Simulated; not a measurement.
## Geometry relaxation of TiH₂Cl₂F₂ (part 2 of 2)

Continued. System: TiH₂Cl₂F₂. Method: RKS B3LYP-D4/def2-SVP. The input holds or restrains some coordinates. It belongs to a series of runs on one base structure; here: pulled along the bonds that form and break, towards end B.

Trajectory as extended XYZ, continued
```
7
Properties=species:S:1:pos:R:3:forces:R:3 step=6 energy=-53617.84474
Ti    0.1549    0.2326   -0.5038    0.1644   0.1967   0.3483
F     0.0887    0.1250    2.5119    0.0569   0.0731  -0.1825
Cl    2.1867   -0.0066   -1.2142   -0.0407  -0.1147  -0.3696
Cl   -1.0590    1.8954   -1.1702   -0.0867  -0.0589  -0.3450
F    -0.7308   -1.2882   -0.3477    0.3784   0.6290   0.3611
H     0.8425    1.3317    0.5973   -0.3104  -0.4928   0.2746
H     0.5960    0.8989    2.3677   -0.1619  -0.2325  -0.0869
7
Properties=species:S:1:pos:R:3:forces:R:3 step=7 energy=-53618.05662
Ti    0.2054    0.2932   -0.4667    0.0584  -0.0131   0.0577
F     0.0344    0.0729    2.5477   -0.0723  -0.0847  -0.1780
Cl    2.1363   -0.0141   -1.4075   -0.1511  -0.0354  -0.1390
Cl   -1.0477    1.8580   -1.2889    0.0129  -0.0915  -0.1329
F    -0.6660   -1.2117   -0.2269    0.3229   0.5125   0.2546
H     0.8996    1.3326    0.6686   -0.1915  -0.3014   0.2198
H     0.5170    0.8579    2.4146    0.0208   0.0135  -0.0821
7
Properties=species:S:1:pos:R:3:forces:R:3 step=8 energy=-53618.16241
Ti    0.2487    0.3480   -0.4748    0.0390  -0.0886   0.3100
F    -0.0512    0.0331    2.5283    0.0084   0.0496  -0.1048
Cl    2.1020   -0.0262   -1.5442   -0.1461  -0.0053  -0.0283
Cl   -1.0530    1.8333   -1.3677    0.0176  -0.0613  -0.0463
F    -0.5873   -1.1269   -0.0641    0.2525   0.3920  -0.0310
H     0.9376    1.3352    0.7201   -0.1428  -0.2379  -0.0581
H     0.4821    0.7924    2.4434   -0.0285  -0.0484  -0.0414
7
Properties=species:S:1:pos:R:3:forces:R:3 step=9 energy=-53618.17926
Ti    0.2642    0.3746   -0.4654    0.0498  -0.0127   0.2748
F    -0.1032    0.0516    2.5256   -0.0986  -0.0623  -0.0864
Cl    2.0601   -0.0537   -1.5889    0.0317   0.0481  -0.1057
Cl   -1.0690    1.8309   -1.3625    0.0049  -0.0320  -0.0261
F    -0.5142   -1.1203   -0.0635    0.0388   0.1678   0.0623
H     0.9765    1.3227    0.7454   -0.0983  -0.1874  -0.0662
H     0.4646    0.7829    2.4504    0.0716   0.0786  -0.0527
7
Properties=species:S:1:pos:R:3:forces:R:3 step=10 energy=-53618.21685
Ti    0.3143    0.3602   -0.4588    0.0834   0.1093   0.2121
F    -0.2727    0.1565    2.5084   -0.0354   0.0606  -0.1180
Cl    2.0203   -0.0176   -1.7393   -0.0275   0.0533  -0.0350
Cl   -1.0848    1.8217   -1.2503    0.0345  -0.0551   0.0355
F    -0.4062   -1.1469   -0.0259    0.0054   0.0014   0.0381
H     1.1097    1.2169    0.7681   -0.0723  -0.1602  -0.0992
H     0.3983    0.7980    2.4388    0.0119  -0.0094  -0.0336
7
Properties=species:S:1:pos:R:3:forces:R:3 step=11 energy=-53618.22850 accepted=F
Ti    0.3444    0.3385   -0.4522    0.0561   0.1873   0.1641
F    -0.4223    0.2856    2.4878    1.1644   0.7294  -0.2567
Cl    1.9978    0.0315   -1.8282   -0.1098   0.0341   0.0523
Cl   -1.0955    1.8051   -1.1633    0.0718  -0.0834   0.0615
F    -0.3419   -1.1814   -0.0116    0.0533  -0.0165   0.0265
H     1.1943    1.1398    0.7779   -0.0761  -0.1818  -0.0804
H     0.4022    0.7698    2.4306   -1.1597  -0.6691   0.0327
7
Properties=species:S:1:pos:R:3:forces:R:3 step=12 energy=-53618.23800
Ti    0.3392    0.3459   -0.4545    0.0960   0.1038   0.2113
F    -0.3484    0.2146    2.4937    0.0482   0.1437  -0.1563
Cl    1.9981    0.0074   -1.8112   -0.0665   0.0527   0.0106
Cl   -1.0875    1.8193   -1.1743    0.0432  -0.0596   0.0519
F    -0.3541   -1.1710   -0.0158    0.0164  -0.0141   0.0155
H     1.1790    1.1469    0.7811   -0.0787  -0.1412  -0.1158
H     0.3528    0.8257    2.4221   -0.0586  -0.0853  -0.0173
7
Properties=species:S:1:pos:R:3:forces:R:3 step=13 energy=-53618.25914
Ti    0.3603    0.3286   -0.4514    0.0803   0.0997   0.2554
F    -0.4184    0.2831    2.4742    0.0524   0.1270  -0.1840
Cl    1.9767    0.0362   -1.8694   -0.0661   0.0420   0.0234
Cl   -1.0870    1.8162   -1.0961    0.0372  -0.0522   0.0492
F    -0.3074   -1.1992   -0.0126    0.0230  -0.0199  -0.0015
H     1.2345    1.0758    0.7938   -0.0783  -0.1228  -0.1306
H     0.3203    0.8481    2.4026   -0.0486  -0.0738  -0.0119
7
Properties=species:S:1:pos:R:3:forces:R:3 step=14 energy=-53618.27631
Ti    0.3847    0.3098   -0.4185    0.0729   0.0682   0.1467
F    -0.5133    0.3663    2.4663   -0.0097   0.0432  -0.2758
Cl    1.9182    0.0917   -1.9311   -0.0028  -0.0096   0.0163
Cl   -1.0669    1.8076   -1.0151   -0.0342  -0.0084   0.0837
F    -0.2447   -1.2364    0.0102    0.0094  -0.0368   0.0055
H     1.3337    0.9969    0.8053   -0.1485  -0.0889  -0.0155
H     0.2674    0.8529    2.3238    0.1129   0.0324   0.0390
7
Properties=species:S:1:pos:R:3:forces:R:3 step=15 energy=-53618.30201
Ti    0.4052    0.2776   -0.4379    0.0470   0.0592   0.3776
F    -0.5933    0.5380    2.4021   -0.0958  -0.0643  -0.2310
Cl    1.9185    0.1438   -1.9824   -0.0102   0.0059   0.0005
Cl   -1.0926    1.7805   -0.8852   -0.0206   0.0210   0.0031
F    -0.1862   -1.2905   -0.0346    0.0005  -0.0214  -0.0096
H     1.3556    0.8683    0.8343   -0.0888  -0.0578  -0.1329
H     0.2718    0.8710    2.3447    0.1678   0.0574  -0.0078
7
Properties=species:S:1:pos:R:3:forces:R:3 step=16 energy=-53618.26933 accepted=F
Ti    0.4168    0.2606   -0.4396   -0.0188   0.1548   0.3813
F    -0.6597    0.6910    2.3597    1.6767   0.1025  -0.2031
Cl    1.9099    0.1787   -2.0094   -0.0218   0.0087   0.0219
Cl   -1.1089    1.7558   -0.8272    0.0283  -0.0219  -0.0345
F    -0.1465   -1.3239   -0.0579   -0.0072  -0.0011   0.0159
H     1.3698    0.8199    0.8466   -0.0741  -0.0881  -0.1336
H     0.2976    0.8068    2.3687   -1.5830  -0.1549  -0.0479
7
Properties=species:S:1:pos:R:3:forces:R:3 step=17 energy=-53618.30386
Ti    0.4101    0.2699   -0.4321    0.0210   0.1006   0.3361
F    -0.6150    0.5865    2.3910    0.0055  -0.0545  -0.2439
Cl    1.9093    0.1584   -1.9920   -0.0053   0.0021   0.0098
Cl   -1.0930    1.7719   -0.8666   -0.0127   0.0074   0.0023
F    -0.1730   -1.3058   -0.0453   -0.0029  -0.0173   0.0135
H     1.3656    0.8537    0.8394   -0.0858  -0.0719  -0.1165
H     0.2750    0.8543    2.3466    0.0803   0.0337  -0.0013
7
Properties=species:S:1:pos:R:3:forces:R:3 step=18 energy=-53618.30337
Ti    0.4102    0.2690   -0.4340    0.0210   0.0943   0.3550
F    -0.6147    0.5881    2.3900   -0.1120  -0.0897  -0.2353
Cl    1.9110    0.1593   -1.9923   -0.0063   0.0035   0.0048
Cl   -1.0946    1.7724   -0.8604   -0.0069   0.0045  -0.0009
F    -0.1715   -1.3069   -0.0457   -0.0026  -0.0121   0.0071
H     1.3666    0.8479    0.8396   -0.0895  -0.0684  -0.1251
H     0.2719    0.8590    2.3437    0.1964   0.0679  -0.0055
```

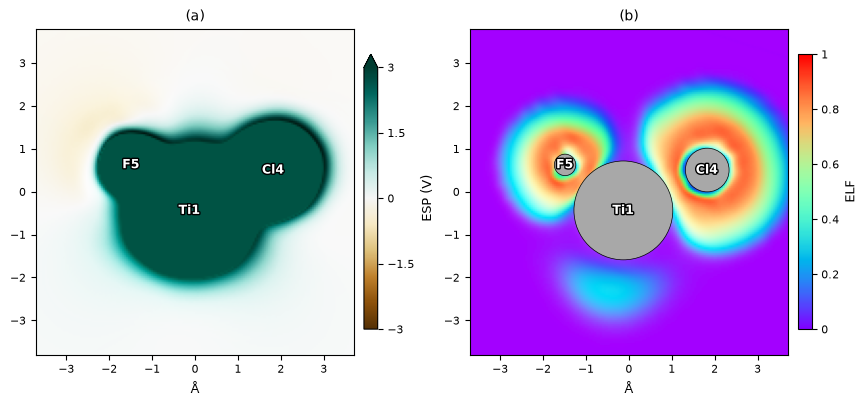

**Figure 1.** (a) molecular electrostatic potential; (b) ELF on the plane of atoms Cl4, Ti1 and F5. Grey discs, where drawn, cover atomic cores. Ti–F (1.72 Å): the ELF peaks at about 0.85 in the valence shell of F, 0.5 Å from its nucleus, and drops to about 0.25 between the two atoms. Ti–Cl (2.17 Å): the ELF peaks at about 0.85 in the valence shell of Cl, 0.8 Å from its nucleus, and is about 0.40 at the midpoint.

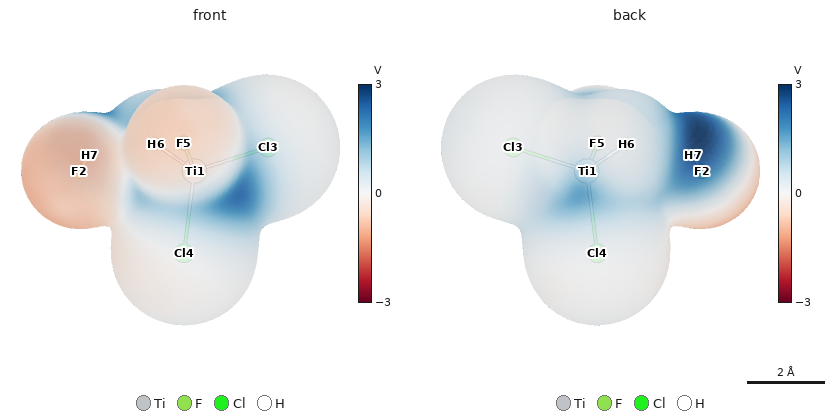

**Figure 2.** The electrostatic potential painted on the density surface at 0.002 e/bohr³, seen face on and from behind; the colour scale runs from red (negative) to blue (positive).

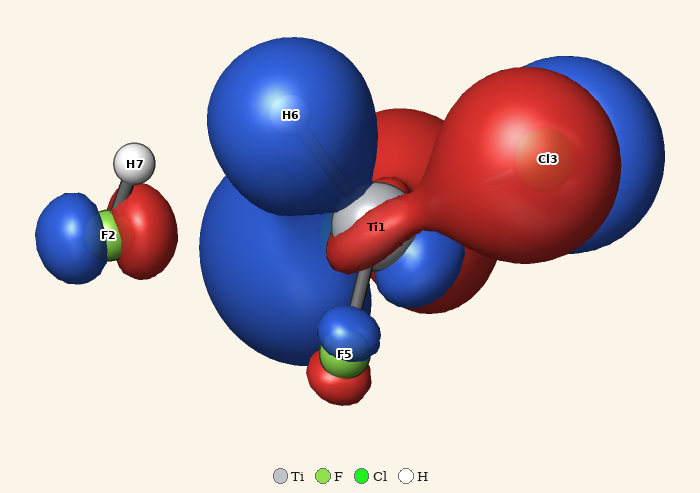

**Figure 3.** One frontier orbital at ±0.08 Å⁻³ᐟ² (red and blue are the two phases), seen from the side. The HOMO, at −9.31 eV.

This output came from the following input.

Input file
```yaml
crystal:
  periodic: [false, false, false]
  atoms:
    - { symbol: Ti, position_ang: [0.0, 0.0, 0.0] }
    - { symbol: F, position_ang: [0.0, 0.0, 2.18] }
    - { symbol: Cl, position_ang: [2.2349, 0.0, -0.7892] }
    - { symbol: Cl, position_ang: [-1.1163, 1.9339, -0.7892] }
    - { symbol: F, position_ang: [-0.8619, -1.4933, -0.6094] }
    - { symbol: H, position_ang: [1.0489, 1.5818, 0.6306] }
    - { symbol: H, position_ang: [0.7734, 1.1664, 1.6182] }
basis:
  gaussian: { orbitals: def2-SVP }
hamiltonian:
  xc: b3lyp
  dispersion: d4
relax:
  f_tol: 0.15
  max_steps: 25
  restrain:
    - { distance: [0, 5], at: 1.7, k: 30.0 }
    - { distance: [6, 1], at: 0.92, k: 30.0 }
    - { distance: [0, 1], at: 3.03, k: 30.0 }
    - { distance: [6, 5], at: 1.86, k: 30.0 }
output:
  orbitals: {}
```

Command:
```bash
dft run input.yaml --threads 2 --pin off --max-ram 3072MiB --backend cpu --events-out ev --progress --plain --runs-dir out
```

Key numbers

- outcome: converged under the restraints of the input
- total energy: −53618.3037 eV
- mean-field energy: −53618.0174 eV
- largest force (length of the vector) at the end, held atoms and coordinates included: 0.368 eV/Å
- hardware: 2 threads of Arm Neoverse V1, 24 GiB of memory available, shared host
- wall time: 75 s (CPU time 2.4 min)
- peak memory: 0.27 GiB
